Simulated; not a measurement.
# BeHg2 (built on the sites of a database entry of CaHg2): following an unstable mode, part 3 of 3

Which phase does BeHg2 (built on the sites of a database entry of CaHg2) fall into along its unstable mode, and how much energy does it gain?

DFT LDA, scalar-relativistic, plane waves, norm-conserving pseudopotentials.

So far. Step 5 (Energy along the mode, all amplitudes (two of the runs …): The lowest of the steps tried is the last one, at 0.6 Å, 24.0 meV/atom below the parent; the bottom of the well need not coincide with a step. Step 7 (The new phase in its own primitive cell): The largest force component left is 0.71 meV/Å and the pressure is -0.005 GPa, within the tolerances set. The cell now holds 18.24 Å³/atom. The relaxed cell has a, b, c = 4.624, 8.012, 5.909 Å (conventional setting).

The structure was built from a prototype and need not be the compound's stable phase.

### Step 8. Modes of the new phase, k-mesh 10×10×6

A relaxed structure may still be a saddle point, so its zone-centre modes are computed. No field response is asked, since the mesh shows no gap.

Input file input.yaml:

```yaml
crystal:
  lattice:
    - [2.3119059987, -4.0058687092, 0.0]
    - [2.3119059987, 4.0058687092, 0.0]
    - [0.0, 0.0, 5.9089898215]
  atoms:
    - { symbol: Be, position: [0.9093179138, 0.0906820862, 0.25] }
    - { symbol: Be, position: [0.0906820862, 0.9093179138, 0.75] }
    - { symbol: Hg, position: [0.5718466909, 0.4281533091, 0.25] }
    - { symbol: Hg, position: [0.7625827223, 0.2374172777, 0.75] }
    - { symbol: Hg, position: [0.4281533091, 0.5718466909, 0.75] }
    - { symbol: Hg, position: [0.2374172777, 0.7625827223, 0.25] }
kpoints:
  mp_grid: { grid: [10, 10, 6] }
hamiltonian:
  xc: lda
  pseudopotentials: { kind: nc }
scf:
  occupations: { method: methfessel_paxton, width: 0.2 }
output:
  eigenvalues: true
phonons:
  method: dfpt
```

The run is started by

```sh
$ dft run input.yaml --threads 8 --pin off --max-ram 14336MiB --backend cpu --events-out ev --progress --plain --runs-dir out
```

What it wrote:

```text
zone centre: on kpoints.mp_grid the ground state, and the responses unless they are solved on pairs of k-points, stand on 124 of the mesh's 600 k-points, reduced under 4 symmetry operations, with k and −k counted as one. Each operation leaves every solved displacement unchanged or reverses it
[...]
Crystal: 6 atoms, lattice volume = 109.449 Å³
Basis set: ecut = 1197.300995 eV, 10251 PW (Γ), exchange–correlation on 108×108×144 points (8 copies of the dense FFT grid, shifted against one another)
Bands: 53, of which v1, the nominal top of the filled ones, is band 44 counted from 1 (43 counted from 0)
Symmetry: 8 space group operations
k-points: 124 of 600 (irreducible under 4 space group operations, time reversal used)
[...]
SCF iter   1: F=—  HF=-18898.714253 eV  |F-HF|=—  |Δ(HF+E_count)|=         —  Δρ=5.30e-2  dr2=5.04e0  ethr=3.10e-3  ⟨swp⟩=9.1  Hψ=29729  notcnv=0
[...]
SCF iter  12: F=-18897.127762 eV  HF=-18897.127762 eV  |F-HF|=0.00e0  |Δ(HF+E_count)|=  3.64e-12  S|Δr|=    0.00e0  Δρ=2.82e-8  dr2=7.30e-13  ethr=1.00e-12  ⟨swp⟩=16.0  Hψ=45850  notcnv=0
SCF 1 converged in 12 iterations: F = -18897.127762 eV  dr2 = 7.30e-13
DFPT response loops at Γ: preconditioner auto → Kerker (q_TF=auto, 2.631 Å⁻¹) (partly filled bands, converged f_vac=0.000); β = 1.00, the filter's whole step (`scf.mixing.beta` (0.50) is not read by the response loops under this deck's `scf.mixing.preconditioner`; to damp them name `kerker` or `kerker_dos`, under which they read `scf.mixing.beta`, and type it under 1.00, their step now; both keys bind the ground state too); Broyden in place of MSR1
SCF converged after 12 iterations
[...]
Free energy (F): -18897.127762 eV
[...]
Internal energy: -18897.127740 eV  (E = F + TS)
E sigma→0 (E₀):  -18897.127757 eV
Entropy (-TS):   -0.000022 eV (-0.004 meV/atom)
Fermi energy:    14.453014 eV
[...]
--- Band table (eV; the first three rows and the last of 124) ---
  k-point 0: bands = [... 40 lower, 10.6112, 15.5067, 15.7146, 15.7501, 16.0702, 16.0930, 16.1242, 18.3190, ... 5 higher]
  k-point 1: bands = [... 40 lower, 12.0115, 15.5778, 15.8088, 15.8456, 16.1527, 16.2260, 16.2312, 17.7557, ... 5 higher]
  k-point 2: bands = [... 40 lower, 13.8611, 15.7740, 16.0208, 16.1983, 16.3930, 16.5214, 16.6248, 17.0287, ... 5 higher]
  k-point 123: bands = [... 40 lower, 9.1127, 9.1127, 13.1013, 13.1013, 14.9642, 14.9642, 18.0191, 18.0191, ... 5 higher]
--- Phonons (Γ-DFPT): 9 representative perturbations + reference, on 124 of 600 k-points (Σ response iterations 33) ---
  k mesh reduced under 4 symmetry operations, with k and −k counted as one. Each operation leaves every solved displacement unchanged or reverses it
  ASR residual: 7.271e-5 → 0.000e0 eV/Å²; symmetrization residual: 4.342e-6 eV/Å²
  ASR residual per site (eV/Å²): 1.19e-5 1.19e-5 7.27e-5 5.84e-5 7.27e-5 5.84e-5
  Γ frequencies (cm⁻¹): -42.65 -28.88 -25.38 0.00 0.00 0.00 32.28 75.63 86.20 139.38 156.10 157.05 158.43 159.36 217.72 220.09 235.42 254.98
  non-analytic LO–TO correction: not included (Born effective charges unavailable; polar crystals: no LO–TO splitting at Γ)
```

Wall time 8.2 min (8 threads of Arm Neoverse V1, shared host); peak memory 7.3 GiB; 64 min of CPU time.

This step gave:

* sum-rule residual before enforcement: 7.27e-5 eV/Å²
* point group: mmm
* highest optical mode at the zone centre (no LO-TO term): 255.0 cm⁻¹
* lowest optical zone-centre mode: -42.65 cm⁻¹

Patterns of degenerate modes are one choice out of their space. Modes at Γ, with each element's share of the kinetic energy (negative means imaginary):

```csv
mode,frequency (cm⁻¹),symmetry,Be %,Hg %
1,-42.6,B3g,24,76
2,-28.9,B1g,3,97
3,-25.4,B1u,2,98
4,0.0,acoustic,2,98
5,0.0,acoustic,2,98
6,0.0,acoustic,2,98
7,32.3,Ag,1,99
8,75.6,B3g,20,80
9,86.2,B3g,56,44
10,139.4,B1u,96,4
11,156.1,Ag,0,100
12,157.1,B2u,0,100
13,158.4,B3u,0,100
14,159.4,B1g,0,100
15,217.7,B1g,96,4
16,220.1,B3u,97,3
17,235.4,B2u,97,3
18,255.0,Ag,99,1
```

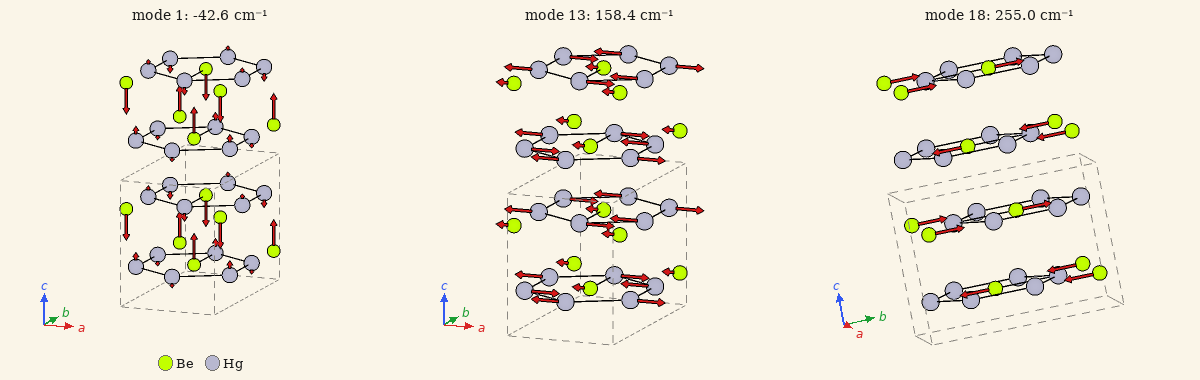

Displacement patterns of modes 1, 13 and 18 at Γ; arrows are exaggerated. Bonds to atoms that aren't drawn are left out. 1×1×2 conventional cells are drawn. Some periodic images of atoms are drawn too.

Before it was imposed, the acoustic sum rule was missed by 7.3e-5 eV/Å². Small misses are needed for a sound result but don't prove that mesh and cutoff are converged. The lowest optical mode is imaginary, 42.6i cm⁻¹, so the energy falls along it.

### Step 9. What came out

* unstable mode of the parent: q = (0, 0, -0.5), 30i cm⁻¹
* depth at the lowest point sampled: 24.0 meV/atom
* largest atomic shift at that point: 0.6 Å
* space group reached (within 0.01 Å): Cmcm
* energy gained over the parent (first relaxation, on the mesh of the frozen mode): 55.9 meV/atom
* volume per atom, phase reached: 18.2 Å³
* lowest optical zone-centre mode, phase reached: -42.6 cm⁻¹
* highest optical mode at the zone centre (no LO-TO term), phase reached: 255 cm⁻¹

**Reading.** Along this mode the structure falls into Cmcm, 55.9 meV/atom below the parent. At the parent's cell the well is 24.01 meV/atom deep on the steps tried, with its lowest point at a shift of 0.6 Å. That is the last step tried, so the steps alone don't bracket the bottom of the well. Relaxing atoms and cell changes the gain by +31.93 meV/atom against the lowest step (energies at zero smearing). The new phase still has an imaginary mode at the zone centre of its cell, so it is a saddle point on the way to a lower structure. Of the 2 patterns followed to their end from this parent, this one ends 14.6 meV/atom above the lowest, Cmcm. Each path keeps the symmetry of its pattern, so a lower phase may lie along a pattern not tried. The q mesh is too sparse to interpolate, so only the solved wavevectors are given. The relaxed cell left the space group of the starting entry, even within 0.1 Å, so it may not be the phase that the entry, or a measurement on it, describes. With no gap, or one that is small against the smearing, the frequencies hang on the k mesh and the smearing, most of all near Kohn anomalies. Spin-orbit coupling is left out, which can matter for the heavy elements here. The starting cell was built on a prototype and not taken from a measurement, so the phase need not exist.

[Logs are printed without paths, hosts, clocks, repeated set-up lines and the standing remarks that a program may print on its own settings, such as how far it seeks lower states.]

[Hosts, paths, dates, database ids (printed as entryN), source tags and the programs' standing remarks are cut or masked in the printed files.]
